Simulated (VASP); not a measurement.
Phonon calculation of MgSe (part 1 of 2)

MgSe (2 atoms in the cell), computed with Kohn-Sham DFT of a periodic cell, LDA, VASP PAW LDA potentials, recommended, no spin polarisation (VASP 6.6.1).

It belongs to a series of runs on one base structure; here: zone-centre phonons and field response at this volume.

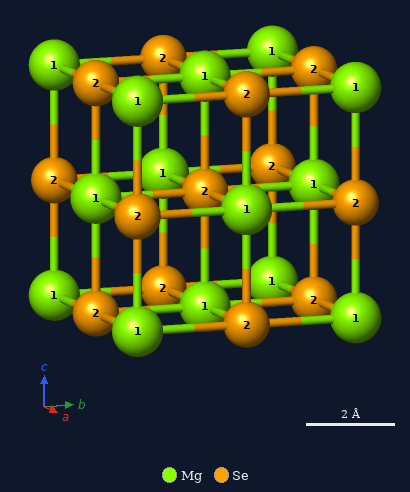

Figure 1. The structure (ball-and-stick view of the cell 4 times as large as that of the calculation, set on its symmetry axes, seen slightly off an axis; atoms are numbered from 1 in the order of the input). Near neighbours in the crystal (not all of them lie inside the picture): Mg has 6 Se at 2.67 Å; Se has 6 Mg at 2.67 Å.

### INCAR
```
PREC     = Accurate       # precision mode
ENCUT    = 520            # plane-wave cutoff, eV
EDIFF    = 1E-8           # SCF threshold, eV
ISMEAR   = 0              # smearing method
SIGMA    = 0.01           # smearing width, eV
LREAL    = F              # projectors in reciprocal space
LASPH    = T              # aspherical terms in the spheres
NELM     = 100            # most SCF steps
ALGO     = Normal         # electronic algorithm
ISIF     = 2              # what is computed and relaxed
LWAVE    = F              # write WAVECAR
LCHARG   = F              # write CHGCAR
IBRION   = 8              # ionic algorithm
NSW      = 1              # ionic steps
LEPSILON = T              # dielectric tensor by DFPT
```

### KPOINTS
```
regular mesh
0
Gamma
  10 10 10
```

### POSCAR
```
MgSe
1.0
    0.0000000000      2.6727000000      2.6727000000
    2.6727000000      0.0000000000      2.6727000000
    2.6727000000      2.6727000000      0.0000000000
Mg Se
1 1
Direct
    0.0000000000      0.0000000000      0.0000000000
    0.5000000000      0.5000000000      0.5000000000
```

Launched with:
```bash
cat potpaw_LDA.64/Mg/POTCAR potpaw_LDA.64/Se/POTCAR > POTCAR
mpirun -np 1 vasp_std > vasp.out
```

### OSZICAR
```
N       E                     dE             d eps       ncg     rms          rms(c)
DAV:   1     0.234283305543E+02    0.23428E+02   -0.35796E+03   768   0.807E+02
DAV:   2    -0.790333520480E+01   -0.31332E+02   -0.29656E+02   976   0.101E+02
DAV:   3    -0.891800166513E+01   -0.10147E+01   -0.10147E+01   832   0.255E+01
DAV:   4    -0.892141428469E+01   -0.34126E-02   -0.34126E-02  1224   0.174E+00
DAV:   5    -0.892141876802E+01   -0.44833E-05   -0.44833E-05   896   0.428E-02    0.319E+00
DAV:   6    -0.865066587224E+01    0.27075E+00   -0.56301E-01   800   0.351E+00    0.202E+00
DAV:   7    -0.860121328471E+01    0.49453E-01   -0.21402E-01  1000   0.223E+00    0.968E-01
DAV:   8    -0.859799038550E+01    0.32229E-02   -0.74392E-03   848   0.572E-01    0.215E-01
DAV:   9    -0.859793068963E+01    0.59696E-04   -0.17048E-04  1048   0.857E-02    0.120E-01
DAV:  10    -0.859792131218E+01    0.93774E-05   -0.74068E-05   888   0.438E-02    0.245E-02
DAV:  11    -0.859792097165E+01    0.34053E-06   -0.13879E-06   960   0.830E-03    0.811E-03
DAV:  12    -0.859792093849E+01    0.33165E-07   -0.20969E-07  1000   0.269E-03    0.843E-04
DAV:  13    -0.859792093746E+01    0.10301E-08   -0.24587E-09   584   0.353E-04
   1 F= -.85979209E+01 E0= -.85979209E+01  d E =-.372848E-46
 Linear response reoptimize wavefunctions
DAV:   1    -0.859792093744E+01    0.22624E-10   -0.10257E-10   776   0.931E-05
 Linear response G [H, r] |phi>, progress :
  Direction:   1
       N       E                     dE             d eps       ncg     rms
RMM:   1    -0.406340790270E+02   -0.40634E+02    0.33153E+01  1739   0.564E+01
RMM:   2    -0.358544026447E+02    0.47797E+01   -0.26579E+00  1276   0.112E+01
RMM:   3    -0.358637140729E+02   -0.93114E-02   -0.23712E-02  1278   0.980E-01
RMM:   4    -0.358638362922E+02   -0.12222E-03   -0.55320E-04  1349   0.135E-01
RMM:   5    -0.358638443910E+02   -0.80988E-05   -0.10066E-05  1339   0.181E-02
RMM:   6    -0.358638445681E+02   -0.17715E-06    0.42651E-08  1337   0.297E-03
RMM:   7    -0.358638445454E+02    0.22709E-07    0.27939E-06  1177   0.544E-04
RMM:   8    -0.358638449633E+02   -0.41786E-06    0.11620E-06   964   0.167E-04
RMM:   9    -0.358638449646E+02   -0.12986E-08    0.16338E-07   862   0.110E-04
RMM:  10    -0.358638449658E+02   -0.12289E-08    0.23710E-06   766   0.102E-04
RMM:  11    -0.358638449663E+02   -0.45222E-09    0.64644E-06   684   0.102E-04
RMM:  12    -0.358638449655E+02    0.76714E-09    0.74031E-06   596   0.102E-04
 Linear response G [H, r] |phi>, progress :
  Direction:   2
       N       E                     dE             d eps       ncg     rms
RMM:   1    -0.416350088557E+02   -0.41635E+02   -0.47519E+00  1722   0.548E+01
RMM:   2    -0.365475659591E+02    0.50874E+01   -0.24623E+00  1263   0.112E+01
RMM:   3    -0.365615930463E+02   -0.14027E-01   -0.22818E-02  1286   0.101E+00
RMM:   4    -0.365617493091E+02   -0.15626E-03   -0.58900E-04  1338   0.141E-01
RMM:   5    -0.365617575386E+02   -0.82296E-05   -0.11475E-05  1348   0.194E-02
RMM:   6    -0.365617577211E+02   -0.18250E-06   -0.51851E-07  1324   0.322E-03
RMM:   7    -0.365617577254E+02   -0.42527E-08    0.55848E-07  1187   0.574E-04
RMM:   8    -0.365617577725E+02   -0.47079E-07   -0.18167E-06   960   0.155E-04
RMM:   9    -0.365617577732E+02   -0.74773E-09   -0.46371E-07   863   0.902E-05
RMM:  10    -0.365617577730E+02    0.20925E-09    0.31644E-08   779   0.814E-05
 Linear response G [H, r] |phi>, progress :
  Direction:   3
       N       E                     dE             d eps       ncg     rms
RMM:   1    -0.344035861581E+02   -0.34404E+02    0.78988E+01  1625   0.544E+01
RMM:   2    -0.252870482372E+02    0.91165E+01   -0.19497E+00  1220   0.961E+00
RMM:   3    -0.252953947013E+02   -0.83465E-02   -0.18800E-02  1247   0.871E-01
RMM:   4    -0.252954585679E+02   -0.63867E-04   -0.38184E-04  1317   0.110E-01
RMM:   5    -0.252954580767E+02    0.49122E-06   -0.12011E-05  1287   0.143E-02
RMM:   6    -0.252954577338E+02    0.34291E-06   -0.16233E-06  1225   0.233E-03
RMM:   7    -0.252954576813E+02    0.52484E-07   -0.31513E-06  1074   0.412E-04
RMM:   8    -0.252954576810E+02    0.34308E-09   -0.11419E-06   880   0.119E-04
RMM:   9    -0.252954576815E+02   -0.59464E-09   -0.35679E-07   804   0.740E-05
RMM:  10    -0.252954576821E+02   -0.53393E-09   -0.69785E-07   666   0.681E-05
RMM:  11    -0.252954576826E+02   -0.54265E-09    0.84163E-08   559   0.680E-05
 Linear response to external field (no local field effect), progress :
  Direction:   1
       N       E                     dE             d eps       ncg     rms          rms(c)
RMM:   1    -0.800872451381E+00   -0.80087E+00   -0.31619E+00  1586   0.376E+00
RMM:   2    -0.807912566104E+00   -0.70401E-02   -0.83423E-03  1243   0.549E-01
RMM:   3    -0.807965811263E+00   -0.53245E-04   -0.95764E-05  1252   0.439E-02
RMM:   4    -0.807966828607E+00   -0.10173E-05   -0.79583E-07  1287   0.443E-03
RMM:   5    -0.807966835476E+00   -0.68688E-08   -0.22581E-08  1115   0.506E-04
 Linear response to external field (no local field effect), progress :
  Direction:   2
       N       E                     dE             d eps       ncg     rms          rms(c)
RMM:   1    -0.817150956937E+00   -0.81715E+00   -0.32313E+00  1576   0.371E+00
RMM:   2    -0.823592023088E+00   -0.64411E-02   -0.93819E-03  1244   0.584E-01
RMM:   3    -0.823649941506E+00   -0.57918E-04   -0.10056E-04  1267   0.448E-02
RMM:   4    -0.823650994338E+00   -0.10528E-05   -0.80324E-07  1291   0.442E-03
RMM:   5    -0.823651000629E+00   -0.62911E-08   -0.24444E-08  1126   0.507E-04
 Linear response to external field (no local field effect), progress :
  Direction:   3
       N       E                     dE             d eps       ncg     rms          rms(c)
RMM:   1    -0.373369118129E+00   -0.37337E+00   -0.11871E+00  1541   0.274E+00
RMM:   2    -0.375496051872E+00   -0.21269E-02   -0.57145E-03  1212   0.437E-01
RMM:   3    -0.375516269218E+00   -0.20217E-04   -0.73926E-05  1238   0.376E-02
RMM:   4    -0.375516402650E+00   -0.13343E-06   -0.67339E-07  1231   0.384E-03
RMM:   5    -0.375516404027E+00   -0.13771E-08   -0.15970E-08  1028   0.438E-04
 Linear response to external field, progress :
  Direction:   1
       N       E                     dE             d eps       ncg     rms          rms(c)
RMM:   1    -0.664268415094E+00   -0.66427E+00   -0.25315E+00  3370   0.339E+00
RMM:   2    -0.669000505446E+00   -0.47321E-02   -0.77233E-03  2648   0.516E-01    0.134E+00
RMM:   3    -0.621884701590E+00    0.47116E-01   -0.43038E-02  2556   0.112E+00    0.687E-01
RMM:   4    -0.635307077290E+00   -0.13422E-01   -0.32776E-02  2594   0.100E+00    0.151E-01
RMM:   5    -0.645009389613E+00   -0.97023E-02   -0.83126E-04  2671   0.207E-01    0.249E-02
RMM:   6    -0.644986248011E+00    0.23142E-04   -0.19291E-05  2719   0.277E-02    0.136E-02
RMM:   7    -0.645238849161E+00   -0.25260E-03   -0.18923E-06  2774   0.972E-03    0.146E-03
RMM:   8    -0.645251941153E+00   -0.13092E-04   -0.40838E-08  2849   0.125E-03    0.342E-04
RMM:   9    -0.645257260632E+00   -0.53195E-05   -0.45692E-08  2593   0.307E-04    0.562E-05
RMM:  10    -0.645257473493E+00   -0.21286E-06   -0.50390E-08  1575   0.489E-05    0.171E-05
RMM:  11    -0.645257427635E+00    0.45858E-07   -0.20471E-11  1096   0.459E-05    0.177E-06
 Linear response to external field, progress :
  Direction:   2
       N       E                     dE             d eps       ncg     rms          rms(c)
RMM:   1    -0.663440451425E+00   -0.66344E+00   -0.25232E+00  3385   0.341E+00
RMM:   2    -0.668999934975E+00   -0.55595E-02   -0.78543E-03  2652   0.524E-01    0.134E+00
RMM:   3    -0.621882581831E+00    0.47117E-01   -0.43061E-02  2564   0.112E+00    0.687E-01
RMM:   4    -0.635305490228E+00   -0.13423E-01   -0.32788E-02  2601   0.100E+00    0.151E-01
RMM:   5    -0.645009586072E+00   -0.97041E-02   -0.83230E-04  2670   0.207E-01    0.249E-02
RMM:   6    -0.644986674038E+00    0.22912E-04   -0.19303E-05  2724   0.277E-02    0.136E-02
RMM:   7    -0.645238399341E+00   -0.25173E-03   -0.18920E-06  2777   0.972E-03    0.144E-03
RMM:   8    -0.645251735376E+00   -0.13336E-04   -0.49445E-08  2867   0.125E-03    0.343E-04
RMM:   9    -0.645257030841E+00   -0.52955E-05   -0.90786E-08  2597   0.308E-04    0.561E-05
RMM:  10    -0.645257248228E+00   -0.21739E-06   -0.21825E-07  1559   0.489E-05    0.169E-05
RMM:  11    -0.645257201207E+00    0.47021E-07   -0.15433E-11  1087   0.458E-05    0.181E-06
 Linear response to external field, progress :
  Direction:   3
       N       E                     dE             d eps       ncg     rms          rms(c)
RMM:   1    -0.663683606652E+00   -0.66368E+00   -0.25256E+00  3382   0.341E+00
RMM:   2    -0.668998988660E+00   -0.53154E-02   -0.78495E-03  2652   0.524E-01    0.134E+00
RMM:   3    -0.621882344662E+00    0.47117E-01   -0.43066E-02  2564   0.112E+00    0.687E-01
RMM:   4    -0.635304876640E+00   -0.13423E-01   -0.32785E-02  2601   0.100E+00    0.151E-01
RMM:   5    -0.645010089725E+00   -0.97052E-02   -0.83196E-04  2669   0.207E-01    0.249E-02
RMM:   6    -0.644986731730E+00    0.23358E-04   -0.19268E-05  2721   0.276E-02    0.136E-02
RMM:   7    -0.645238416269E+00   -0.25168E-03   -0.18924E-06  2778   0.972E-03    0.145E-03
RMM:   8    -0.645251734694E+00   -0.13318E-04   -0.44029E-08  2867   0.125E-03    0.342E-04
RMM:   9    -0.645257029459E+00   -0.52948E-05   -0.71553E-08  2596   0.308E-04    0.560E-05
RMM:  10    -0.645257245012E+00   -0.21555E-06   -0.21086E-08  1565   0.489E-05    0.170E-05
RMM:  11    -0.645257197963E+00    0.47049E-07   -0.15885E-11  1098   0.458E-05    0.180E-06
 Linear response DOF=           2
 Linear response progress:
  Degree of freedom:   1/  2
       N       E                     dE             d eps       ncg     rms          rms(c)
RMM:   1    -0.209615425325E-02   -0.20962E-02   -0.10670E-03  2858   0.454E-01
RMM:   2    -0.197987696122E-02    0.11628E-03   -0.10605E-04  2636   0.845E-02    0.384E-02
RMM:   3    -0.195796423041E-02    0.21913E-04   -0.20814E-05  2673   0.274E-02    0.212E-02
RMM:   4    -0.196293868757E-02   -0.49745E-05   -0.13699E-05  2608   0.219E-02    0.440E-03
RMM:   5    -0.196006338765E-02    0.28753E-05   -0.49009E-07  2690   0.500E-03    0.535E-04
RMM:   6    -0.195931737510E-02    0.74601E-06   -0.52055E-09  2743   0.606E-04    0.216E-04
RMM:   7    -0.195861883431E-02    0.69854E-06   -0.14367E-09  2735   0.277E-04    0.262E-05
RMM:   8    -0.195866259513E-02   -0.43761E-07   -0.22598E-11  2832   0.347E-05    0.105E-05
RMM:   9    -0.195867072542E-02   -0.81303E-08   -0.49133E-12  2817   0.134E-05    0.494E-07
 Linear response progress:
  Degree of freedom:   2/  2
       N       E                     dE             d eps       ncg     rms          rms(c)
RMM:   1    -0.818876544015E-01   -0.81888E-01    0.92315E-02  3315   0.204E+00
RMM:   2    -0.827677311989E-01   -0.88008E-03   -0.10815E-03  2599   0.272E-01    0.867E-02
RMM:   3    -0.831863546971E-01   -0.41862E-03   -0.11274E-04  2397   0.667E-02    0.457E-02
RMM:   4    -0.838280743266E-01   -0.64172E-03   -0.10748E-04  2527   0.598E-02    0.983E-03
RMM:   5    -0.838612521515E-01   -0.33178E-04   -0.40748E-06  2639   0.141E-02    0.485E-03
RMM:   6    -0.838585687196E-01    0.26834E-05   -0.35287E-08  2820   0.141E-03    0.385E-03
RMM:   7    -0.838569858667E-01    0.15829E-05   -0.29072E-08  2630   0.112E-03    0.520E-04
RMM:   8    -0.838559555228E-01    0.10303E-05   -0.98220E-10  2803   0.214E-04    0.271E-04
RMM:   9    -0.838552007572E-01    0.75477E-06    0.31279E-11  2592   0.720E-05    0.354E-05
RMM:  10    -0.838552185733E-01   -0.17816E-07   -0.88402E-11  2909   0.181E-05    0.972E-06
RMM:  11    -0.838552081496E-01    0.10424E-07    0.25801E-10  2509   0.277E-06    0.276E-06
RMM:  12    -0.838551960222E-01    0.12127E-07   -0.43016E-10  2060   0.194E-06    0.509E-07
RMM:  13    -0.838551941456E-01    0.18766E-08    0.60351E-12  1083   0.133E-06    0.132E-07
 Linear response finished
```

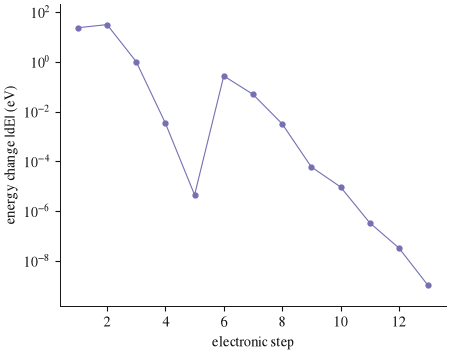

Figure 2. Convergence of the self-consistent field: energy change |dE| against the electronic step. It takes 13 electronic steps. The density is held fixed in the first few steps, and dE rises again when its update begins.

### Parts of OUTCAR
```
PREC = Accurate
   ENCUT = 520
   EDIFF = 1E-8
   ISMEAR = 0
   LREAL = F
   LASPH = T
   NELM = 100
   ISIF = 2
   IBRION = 8
   NSW = 1
   LEPSILON = T

 ion  position               nearest neighbor table
   1  0.000  0.000  0.000-   2 2.67   2 2.67   2 2.67   2 2.67   2 2.67   2 2.67
   2  0.500  0.500  0.500-   1 2.67   1 2.67   1 2.67   1 2.67   1 2.67   1 2.67

  LATTYP: Found a face centered cubic cell.
 ALAT       =     5.3454000000

  Lattice vectors:

 A1 = (   0.0000000000,   2.6727000000,   2.6727000000)
 A2 = (   2.6727000000,   0.0000000000,   2.6727000000)
 A3 = (   2.6727000000,   2.6727000000,   0.0000000000)

Analysis of symmetry for initial positions (statically):
=====================================================================
 Subroutine PRICEL returns:
 Original cell was already a primitive cell.

 Routine SETGRP: Setting up the symmetry group for a
 face centered cubic supercell.

 Subroutine GETGRP returns: Found 48 space group operations
 (whereof 48 operations were pure point group operations)
 out of a pool of 48 trial point group operations.

The static configuration has the point symmetry O_h .

Analysis of symmetry for dynamics (positions and initial velocities):
=====================================================================
 Subroutine PRICEL returns:
 Original cell was already a primitive cell.

 Routine SETGRP: Setting up the symmetry group for a
 face centered cubic supercell.

 Subroutine GETGRP returns: Found 48 space group operations
 (whereof 48 operations were pure point group operations)
 out of a pool of 48 trial point group operations.

The dynamic configuration has the point symmetry O_h .

 Subroutine INISYM returns: Found 48 space group operations
 (whereof 48 operations are pure point group operations),
 and found     1 'primitive' translations

----------------------------------------------------------------------------------------

                                     Primitive cell

  volume of cell :      38.1839

  direct lattice vectors                    reciprocal lattice vectors
     0.000000000  2.672700000  2.672700000    -0.187076739  0.187076739  0.187076739
     2.672700000  0.000000000  2.672700000     0.187076739 -0.187076739  0.187076739
     2.672700000  2.672700000  0.000000000     0.187076739  0.187076739 -0.187076739

  length of vectors
     3.779768588  3.779768588  3.779768588     0.324026417  0.324026417  0.324026417

  position of ions in fractional coordinates (direct lattice)
     0.000000000  0.000000000  0.000000000
     0.500000000  0.500000000  0.500000000

  ion indices of the primitive-cell ions
   primitive index   ion index
                 1           1
                 2           2

----------------------------------------------------------------------------------------

 KPOINTS: regular mesh

Automatic generation of k-mesh.
 Grid dimensions read from file:
 generate k-points for:   10   10   10

 Generating k-lattice:

  Cartesian coordinates                     Fractional coordinates (reciprocal lattice)
    -0.018707674  0.018707674  0.018707674     0.100000000  0.000000000  0.000000000
     0.018707674 -0.018707674  0.018707674     0.000000000  0.100000000  0.000000000
     0.018707674  0.018707674 -0.018707674     0.000000000  0.000000000  0.100000000

  Length of vectors
     0.032402642  0.032402642  0.032402642

  Shift w.r.t. Gamma in fractional coordinates (k-lattice)
     0.000000000  0.000000000  0.000000000

 Subroutine IBZKPT returns following result:
 ===========================================

 Found     47 irreducible k-points:

 Following reciprocal coordinates:
            Coordinates               Weight
  0.000000  0.000000  0.000000      1.000000
  0.100000  0.000000  0.000000      8.000000
  0.200000  0.000000  0.000000      8.000000
  0.300000  0.000000  0.000000      8.000000
  0.400000  0.000000  0.000000      8.000000
  0.500000  0.000000  0.000000      4.000000
  0.100000  0.100000  0.000000      6.000000
  0.200000  0.100000  0.000000     24.000000
  0.300000  0.100000  0.000000     24.000000
  0.400000  0.100000  0.000000     24.000000
  0.500000  0.100000  0.000000     24.000000
 -0.400000  0.100000  0.000000     24.000000
 -0.300000  0.100000  0.000000     24.000000
 -0.200000  0.100000  0.000000     24.000000
 -0.100000  0.100000  0.000000     12.000000
  0.200000  0.200000  0.000000      6.000000
  0.300000  0.200000  0.000000     24.000000
  0.400000  0.200000  0.000000     24.000000
  0.500000  0.200000  0.000000     24.000000
 -0.400000  0.200000  0.000000     24.000000
 -0.300000  0.200000  0.000000     24.000000
 -0.200000  0.200000  0.000000     12.000000
  0.300000  0.300000  0.000000      6.000000
  0.400000  0.300000  0.000000     24.000000
 [... further k-points ...]
```

Timing: the LDA phonon run behind this took 2.6 min (wall time) on one MPI rank of Intel Xeon Platinum 8488C (Sapphire Rapids). The host was shared with other jobs.
